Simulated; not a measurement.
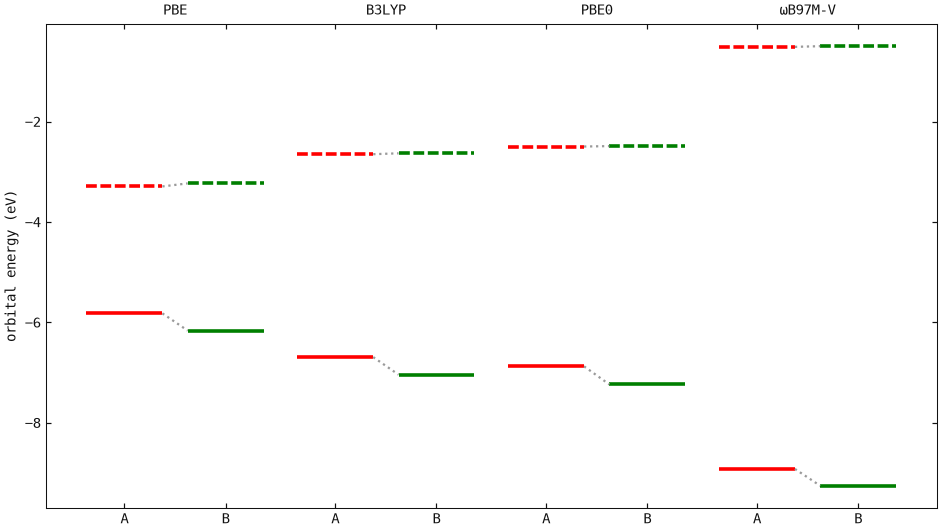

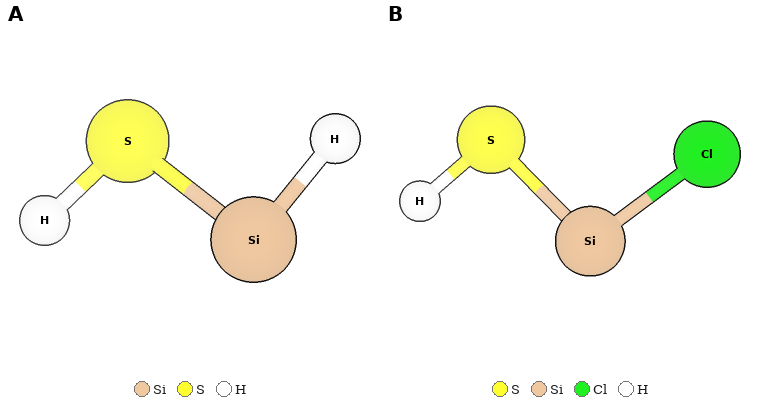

One change: A, SiH₂S (SMILES [SiH]S), becomes B, SiHSCl (SMILES S[Si]Cl). H on Si is replaced by Cl. HOMO (solid) and LUMO (dashed) computed in def2-TZVPP at PBE0-D4/def2-TZVP geometries, both minima by their frequencies, gas phase.

What does the change do to HOMO and LUMO?

Answer. PBE: the HOMO falls by 0.34 eV, the LUMO rises by 0.06 eV, and the separation goes from 2.53 to 2.93 eV. B3LYP: the HOMO falls by 0.35 eV, the LUMO rises by 0.02 eV, and the separation goes from 4.04 to 4.41 eV. PBE0: the HOMO falls by 0.36 eV, the LUMO hardly moves, and the separation goes from 4.38 to 4.75 eV. ωB97M-V: the HOMO falls by 0.33 eV, the LUMO hardly moves, and the separation goes from 8.41 to 8.76 eV.

Do the functionals agree on the effect?

Answer. They agree on the direction for both levels; the HOMO shift lies between −0.36 and −0.33 eV and the LUMO shift between 0.01 and 0.06 eV, while the separations themselves differ by up to 5.9 eV between functionals.
